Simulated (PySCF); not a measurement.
**LaSCl: relaxation and vibrations of the singlet**

Aim: relax LaSCl as a singlet from a hand-made linear geometry, check by its vibrations whether the end is a minimum, and collect its spectrum and constants.

The runs use PySCF 2.14.0; PBE0, basis La def2-TZVP with ECP46, S def2-TZVP, Cl def2-TZVP, scalar-relativistic core potentials, no spin–orbit coupling, density fitting.

## (1) The system as given

3 atoms, charge 0, spin multiplicity 1.

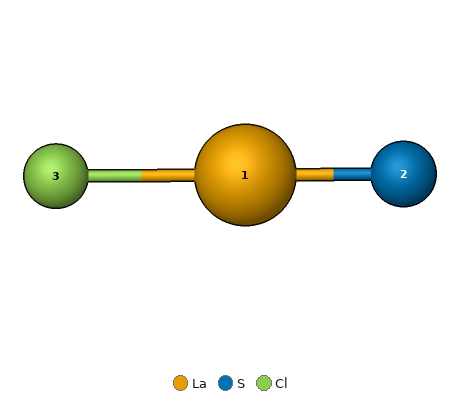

The starting geometry (lanthanum amber, sulfur blue, chlorine green); atoms are numbered from 1 in the order of the file.

Coordinates in bohr (charge 0 multiplicity 1):
```
La    0.0000    0.0000    0.0000
S     0.0000    0.0000   -4.4031
Cl    0.0000    0.0000    5.2723
```

## (2) First SCF at the start

The steps below are one call of a driver around PySCF. For each, scf.py gives the equivalent set-up of the SCF; relaxations use the driver's own optimiser. After this first run the driver tries any further starts and a stability analysis.

The input, scf.py:

```python
from pyscf import gto, scf, dft
mol = gto.M(atom='''
La     0.000000     0.000000     0.000000
S      0.000000     0.000000    -2.330000
Cl     0.000000     0.000000     2.790000''',
    basis={'La': 'def2-TZVP', 'S': 'def2-TZVP', 'Cl': 'def2-TZVP'},
    ecp={'La': 'def2-TZVP'},
    charge=0, spin=0)
mf = dft.RKS(mol, xc='PBE0')
mf.grids.atom_grid = (50, 194)
mf.grids.prune = None
aux = {'La': 'def2-universal-JKFIT', 'S': 'def2-universal-JKFIT', 'Cl': 'def2-universal-JKFIT'}
mf = mf.density_fit(auxbasis=aux)
mf.conv_tol = 1e-08
mf.diis_space = 10
mf.max_cycle = 60
mf.verbose = 4
# dm0: spherical densities of the free atoms in this basis, scaled to the electron count
mf.diis, mf.max_cycle = scf.ADIIS(), 15
mf.kernel(dm0)
mf.diis, mf.max_cycle = True, 60
mf.kernel(mf.make_rdm1())
```

On the command line:

```sh
> OMP_NUM_THREADS=2 python axn.py task.json out
```

The log of the run (excerpt; [...] marks lines left out):

```text
[... the frontier levels of the middle cycles are left out ...]
init E= -889.744320569525
  HOMO = -0.316325745488896  LUMO = -0.132076562396975  gap/eV = 5.01368
cycle= 1 E= -889.643465386312  delta_E= 0.101  |g|= 0.653  |ddm|= 2.38
  HOMO = -0.147950758664622  LUMO = -0.145185185710112  gap/eV = 0.07526
cycle= 2 E= -888.195661589966  delta_E= 1.45  |g|= 2.03  |ddm|= 2.94
  HOMO = -0.171289987814767  LUMO = -0.106655643023706  gap/eV = 1.75879
cycle= 3 E= -889.716874162456  delta_E= -1.52  |g|= 0.539  |ddm|= 2.23
cycle= 4 E= -889.793988823758  delta_E= -0.0771  |g|= 0.174  |ddm|= 0.678
cycle= 5 E= -889.786751636123  delta_E= 0.00724  |g|= 0.22  |ddm|= 0.342
cycle= 6 E= -889.803498379879  delta_E= -0.0167  |g|= 0.0359  |ddm|= 0.181
cycle= 7 E= -889.803139107223  delta_E= 0.000359  |g|= 0.0493  |ddm|= 0.0789
cycle= 8 E= -889.803791662936  delta_E= -0.000653  |g|= 0.0101  |ddm|= 0.0392
cycle= 9 E= -889.803775054413  delta_E= 1.66e-05  |g|= 0.0127  |ddm|= 0.021
cycle= 10 E= -889.803815642677  delta_E= -4.06e-05  |g|= 0.00217  |ddm|= 0.0109
cycle= 11 E= -889.803813585314  delta_E= 2.06e-06  |g|= 0.00333  |ddm|= 0.00515
cycle= 12 E= -889.803816778133  delta_E= -3.19e-06  |g|= 0.000722  |ddm|= 0.00253
cycle= 13 E= -889.803816730474  delta_E= 4.77e-08  |g|= 0.000842  |ddm|= 0.00142
cycle= 14 E= -889.803816899354  delta_E= -1.69e-07  |g|= 9.33e-05  |ddm|= 0.000744
cycle= 15 E= -889.803816894277  delta_E= 5.08e-09  |g|= 0.000154  |ddm|= 0.00023
SCF not converged.
init E= -889.803816894277
cycle= 1 E= -889.803816869309  delta_E= 2.5e-08  |g|= 0.000308  |ddm|= 0.000416
cycle= 2 E= -889.803816750983  delta_E= 1.18e-07  |g|= 0.000656  |ddm|= 0.000864
cycle= 3 E= -889.803816901937  delta_E= -1.51e-07  |g|= 3.29e-05  |ddm|= 0.000596
cycle= 4 E= -889.803816902192  delta_E= -2.55e-10  |g|= 1.61e-06  |ddm|= 3.01e-05
  HOMO = -0.224672321354796  LUMO = -0.0988772942113133  gap/eV = 3.42306
Extra cycle  E= -889.803816902192  delta_E= -7.96e-13  |g|= 1.69e-06  |ddm|= 3.95e-06
converged SCF energy = -889.803816902192
```

This step, with its further starts and checks, ran for 32 s (2 threads of Intel Xeon at 2.70GHz, shared host).

Energies from each starting density:

| start | energy (Eh) |
| --- | --- |
| the minimal-basis guess | -889.803817 |
| a thermally smeared density | -889.803817 |
| a smeared PBE density | -889.803817 |

No lower closed-shell solution turned up from the other starts or in the test of internal stability.

## (3) Relaxing the singlet from the linear start

The program finds C∞v symmetry in the start, which this walk keeps. The walk stops when the largest gradient is under 0.0003 Eh/bohr and the energy has settled too.

scf.py, as its differences from that of step 2:

```diff
@@ -3,3 +3,3 @@
-La     0.000000     0.000000     0.000000
-S      0.000000     0.000000    -2.330000
-Cl     0.000000     0.000000     2.790000''',
+La     0.000000     0.000000    -0.112065
+S      0.000000     0.000000    -2.442065
+Cl     0.000000     0.000000     2.677935''',
@@ -18,5 +18 @@
-# dm0: spherical densities of the free atoms in this basis, scaled to the electron count
-mf.diis, mf.max_cycle = scf.ADIIS(), 15
-mf.kernel(dm0)
-mf.diis, mf.max_cycle = True, 60
-mf.kernel(mf.make_rdm1())
+mf.kernel()
```

Energy and gradient, step by step:

| step | energy (Eh) | change (kJ/mol) | largest symmetric gradient (Eh/bohr) |
| --- | --- | --- | --- |
| 0 | -889.803817 | 0.00 | 0.05401 |
| 1 | -889.809299 | -14.39 | 0.01218 |
| 2 | -889.809570 | -15.11 | 0.00367 |
| 3 | -889.809606 | -15.20 | 0.00074 |
| 4 | -889.809609 | -15.21 | 0.00032 |
| 5 | -889.809609 | -15.21 | 0.00007 |

The walk took 30 s.

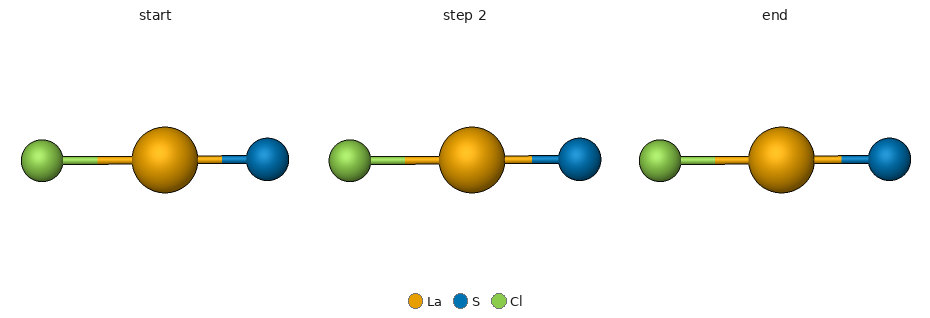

The geometry along the walk, at one scale.

End point (C∞v, 5 steps, 15.2 kJ/mol gained): La–Cl 2.757 Å, La–S 2.453 Å; Cl–La–S 180.0°.

## (4) Vibrations and properties at this point

The point is checked on the finer grid, and tightened if its gradient asks for it. The Hessian and the dipole derivatives come from central differences of analytic gradients, with steps of 0.02 bohr.

scf.py, as its differences from that of step 3:

```diff
@@ -3,3 +3,3 @@
-La     0.000000     0.000000    -0.112065
-S      0.000000     0.000000    -2.442065
-Cl     0.000000     0.000000     2.677935''',
+La    -0.000000    -0.000000    -0.087444
+S     -0.000000    -0.000000    -2.539673
+Cl     0.000000     0.000000     2.669364''',
@@ -10 +10 @@
-mf.grids.atom_grid = (50, 194)
+mf.grids.atom_grid = (75, 302)
@@ -14 +14 @@
-mf.conv_tol = 1e-08
+mf.conv_tol = 1e-10
```

The driver hands on the density of the step before, so the log starts near convergence.

Log of the central SCF (cycles and frontier levels):

```text
init E= -889.809681355681
  HOMO = -0.223767595213268  LUMO = -0.102869386203233  gap/eV = 3.28981
cycle= 1 E= -889.809681355385  delta_E= 2.96e-10  |g|= 3.17e-05  |ddm|= 4.1e-05
  HOMO = -0.223774766669032  LUMO = -0.102865698584927  gap/eV = 3.29010
cycle= 2 E= -889.809681353738  delta_E= 1.65e-09  |g|= 7.44e-05  |ddm|= 9.5e-05
  HOMO = -0.223769681451062  LUMO = -0.102868288707817  gap/eV = 3.28989
cycle= 3 E= -889.809681355749  delta_E= -2.01e-09  |g|= 9.47e-07  |ddm|= 6.68e-05
  HOMO = -0.22376969322441  LUMO = -0.102868280877633  gap/eV = 3.28990
cycle= 4 E= -889.809681355749  delta_E= -2.27e-13  |g|= 8.55e-08  |ddm|= 8.78e-07
  HOMO = -0.223769708385247  LUMO = -0.102868293363882  gap/eV = 3.28990
Extra cycle  E= -889.809681355749  delta_E=    0  |g|= 9.18e-08  |ddm|= 4.13e-07
converged SCF energy = -889.809681355749
```

The whole step took 68 s.

Geometry: C∞v; La–Cl 2.757 Å, La–S 2.452 Å; Cl–La–S 180.0°.

Modes, for the most abundant isotopes:

```json
{"symmetry": "π", "ω (cm⁻¹)": "91i", "IR (km/mol)": "109", "type": "bend"}
{"symmetry": "σ+", "ω (cm⁻¹)": "266", "IR (km/mol)": "101", "type": "stretch"}
{"symmetry": "σ+", "ω (cm⁻¹)": "439", "IR (km/mol)": "158", "type": "stretch"}
```

With 2 modes imaginary (up to 91i cm⁻¹) this point is a saddle.

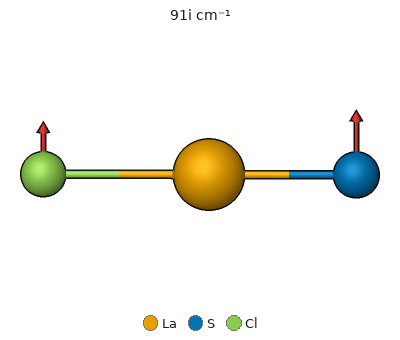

The imaginary mode, as arrows.

Properties at this point:

* Dipole moment: 1.63 D
* Highest occupied level: -6.09 eV
* Lowest empty level: -2.80 eV
* Rotational constants: 0.03693 cm⁻¹
* Zero-point energy (real modes): 4.2 kJ/mol
* Principal polarisabilities: 56.3, 56.3, 128.8 bohr³
* Principal traceless quadrupole moments about the centre of mass: -43.37, 21.69, 21.69 D Å

Populations by atom (charges in e):

```tsv
atom	Mulliken	Löwdin	polar tensor	Mayer order to La1
La1	1.16	0.53	2.20	–
S2	-0.59	-0.23	-1.20	2.18
Cl3	-0.57	-0.30	-1.00	0.74
```

Mulliken populations on La1 (outside its core potential): s 2.08, p 6.22, d 1.43, f 0.11.

## (5) Leaving the saddle point

The start is the last point, displaced along its most imaginary mode.

The program finds Cs symmetry in the start, which this walk keeps. The walk stops when the largest gradient is under 0.0003 Eh/bohr and the energy has settled too.

scf.py, as its differences from that of step 4:

```diff
@@ -3,3 +3,3 @@
-La    -0.000000    -0.000000    -0.087444
-S     -0.000000    -0.000000    -2.539673
-Cl     0.000000     0.000000     2.669364''',
+La     0.001763     0.108713    -0.087441
+S     -0.004053    -0.249967    -2.539670
+Cl    -0.003296    -0.203295     2.669366''',
@@ -10 +10 @@
-mf.grids.atom_grid = (75, 302)
+mf.grids.atom_grid = (50, 194)
@@ -14 +14 @@
-mf.conv_tol = 1e-10
+mf.conv_tol = 1e-08
```

The optimiser's trace:

| step | energy (Eh) | change (kJ/mol) | largest symmetric gradient (Eh/bohr) |
| --- | --- | --- | --- |
| 0 | -889.811839 | 0.00 | 0.01145 |
| 1 | -889.813670 | -4.81 | 0.00767 |
| 2 | -889.822921 | -29.10 | 0.01072 |
| 3 | -889.827762 | -41.81 | 0.01787 |
| 4 | -889.829341 | -45.95 | 0.01383 |
| 5 | -889.830990 | -50.28 | 0.01434 |
| 6 | -889.831586 | -51.85 | 0.01317 |
| 7 | -889.832417 | -54.03 | 0.00464 |
| 8 | -889.832507 | -54.26 | 0.00017 |
| 9 | -889.832508 | -54.27 | 0.00003 |

The walk took 55 s.

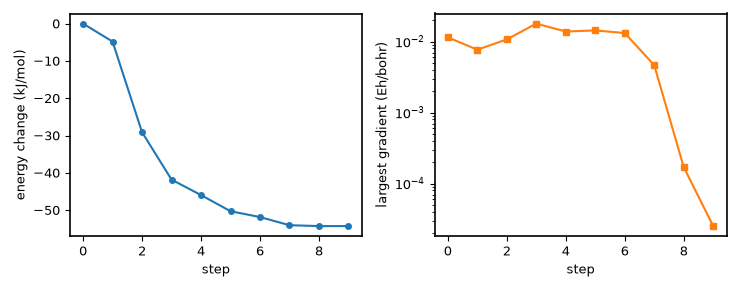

Energy and largest gradient along the walk.

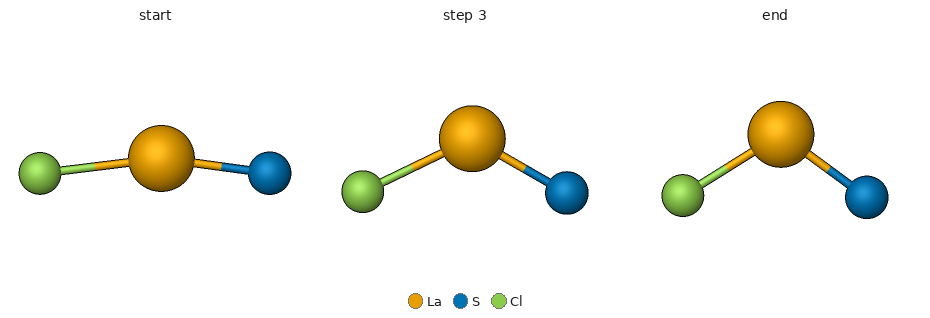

Start and end of the relaxation, with a step between.

After 9 steps and 54.3 kJ/mol it ends at Cs: La–Cl 2.621 Å, La–S 2.417 Å; Cl–La–S 111.7°.

## (6) Vibrations and properties at this point

The same treatment as at the point before.

scf.py, as its differences from that of step 5:

```diff
@@ -3,3 +3,3 @@
-La     0.001763     0.108713    -0.087441
-S     -0.004053    -0.249967    -2.539670
-Cl    -0.003296    -0.203295     2.669366''',
+La     0.007372     0.454700    -0.078751
+S     -0.016050    -0.989905    -2.016751
+Cl    -0.014736    -0.908869     2.158744''',
@@ -10 +10 @@
-mf.grids.atom_grid = (50, 194)
+mf.grids.atom_grid = (75, 302)
@@ -14 +14 @@
-mf.conv_tol = 1e-08
+mf.conv_tol = 1e-10
```

SCF at the final geometry:

```text
init E= -889.832862982371
  HOMO = -0.227575773148181  LUMO = -0.0899923570693487  gap/eV = 3.74384
cycle= 1 E= -889.832862982368  delta_E= 2.16e-12  |g|= 4.57e-06  |ddm|= 6.4e-06
  HOMO = -0.22757459160546  LUMO = -0.089992731878973  gap/eV = 3.74379
Extra cycle  E= -889.832862982337  delta_E= 3.18e-11  |g|= 9.92e-06  |ddm|= 1.31e-05
converged SCF energy = -889.832862982337
```

The whole step ran for 2 min (2 threads of Intel Xeon at 2.70GHz, shared host).

Geometry: Cs; La–Cl 2.620 Å, La–S 2.417 Å; Cl–La–S 111.9°.

Harmonic modes (main isotopes):

| symmetry | ω (cm⁻¹) | IR (km/mol) | type |
| --- | --- | --- | --- |
| a' | 91 | 7.7 | bend |
| a' | 312 | 86.8 | stretch |
| a' | 453 | 93.8 | stretch |

All wavenumbers are real: a minimum.

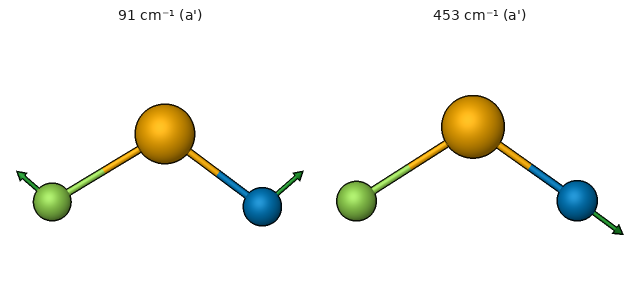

How the atoms move in 2 of the modes.

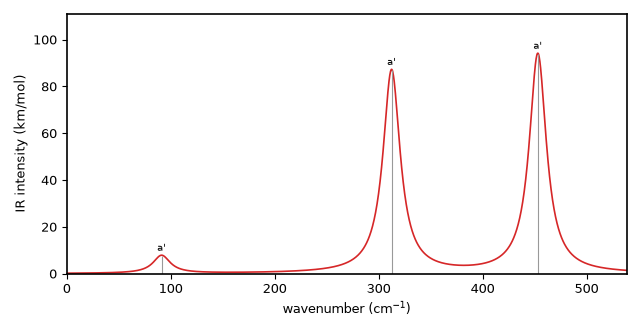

The harmonic infrared spectrum (widths in cm⁻¹). Lines are broadened to a width of 20 cm⁻¹ (Lorentzian).

Constants and moments:

```
Dipole moment                                                   : 8.54 D
Highest occupied level                                          : -6.19 eV
Lowest empty level                                              : -2.45 eV
Rotational constants                                            : 0.1905, 0.05728, 0.04404 cm⁻¹
Zero-point energy                                               : 5.1 kJ/mol
Principal polarisabilities                                      : 50.7, 67.4, 118.0 bohr³
Principal traceless quadrupole moments about the centre of mass : -24.28, 9.75, 14.53 D Å
Entropy at 298.15 K and 1 bar                                   : 314.9 J/(mol K)
Heat capacity Cp at 298.15 K                                    : 54.0 J/(mol K)
Enthalpy at 298.15 K above 0 K                                  : 13.64 kJ/mol
Rotational symmetry number                                      : 1
```

Populations by atom (charges in e):

| atom | Mulliken | Löwdin | polar tensor | Mayer order to La1 |
| --- | --- | --- | --- | --- |
| La1 | 1.00 | 0.32 | 1.69 | – |
| S2 | -0.53 | -0.17 | -0.94 | 2.23 |
| Cl3 | -0.47 | -0.15 | -0.75 | 0.92 |

Mulliken populations on La1 (outside its core potential): s 2.14, p 6.11, d 1.65, f 0.09.

## (7) All stationary points

| spin | group | bonds | imaginary modes (cm⁻¹) | ΔE (kJ/mol) | with zero-point energy |
| --- | --- | --- | --- | --- | --- |
| singlet | Cs | La–Cl 2.620 Å, La–S 2.417 Å | none | 0.0 | 0.0 |
| singlet | C∞v | La–Cl 2.757 Å, La–S 2.452 Å | 91i, 91i | 60.9 | – |

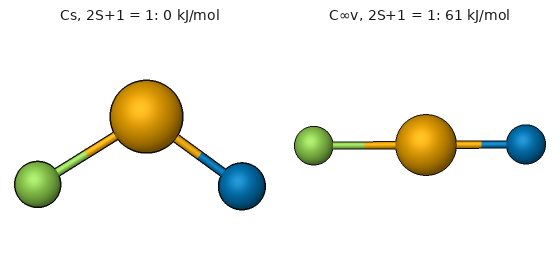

The points, lowest first (lanthanum amber, sulfur blue, chlorine green).

## (8) Density, ELF, potential and orbitals

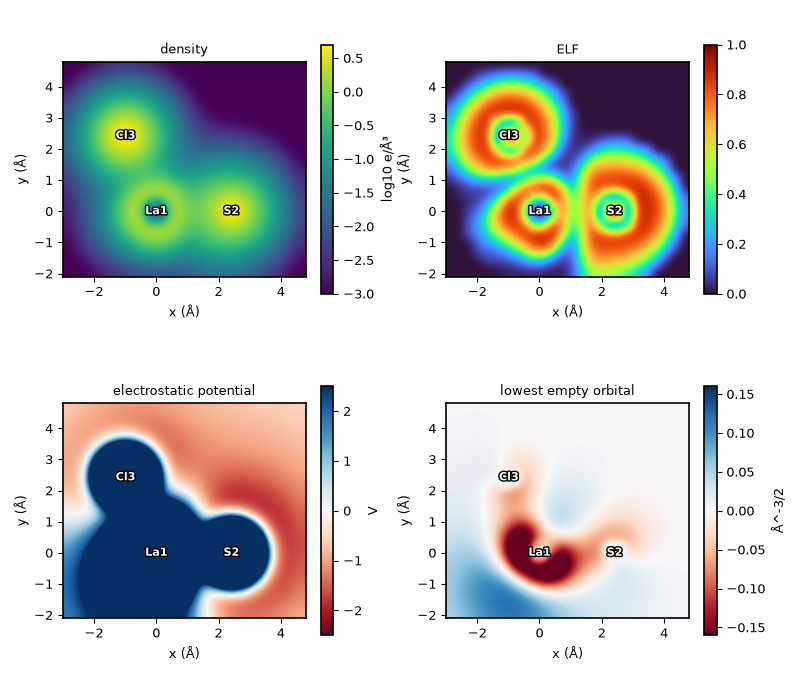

The plane holds La1 at (0.00, 0.00), S2 at (2.42, 0.00), Cl3 at (-0.98, 2.43) Å. ELF is set to 0 where the density is under 0.005 e/Å³; an orbital's overall sign is arbitrary. The potential's colours end at ±2.5 V. Electrons inside core potentials are absent.

Making the fields took 1.5 s.

## (9) Outcome

| quantity | value |
| --- | --- |
| minimum | singlet, Cs |
| geometry | La–Cl 2.620 Å, La–S 2.417 Å; Cl–La–S 111.9° |
| wavenumbers (cm⁻¹) | 91 (a'), 312 (a'), 453 (a') |
| dipole moment | 8.54 D |
| highest occupied, lowest empty level | -6.19, -2.45 eV |
| polar-tensor charge of La1 | +1.69 e |
| zero-point energy | 5.1 kJ/mol |
| entropy at 298.15 K | 314.9 J/(mol K) |

What this shows: From C∞v at the start the molecule goes to a Cs minimum, after a first stop at a second-order saddle point 60.9 kJ/mol higher, from which it was pushed off along an imaginary mode. The strongest infrared band lies at 453 cm⁻¹ (a', stretch). With 8.5 D the molecule is strongly polar. Only this shape and spin were tried, so other structures or states may lie lower. Whether spin polarisation would lower the closed shell was not checked. Spin–orbit coupling is left out.

The search up to here took 5.1 min.
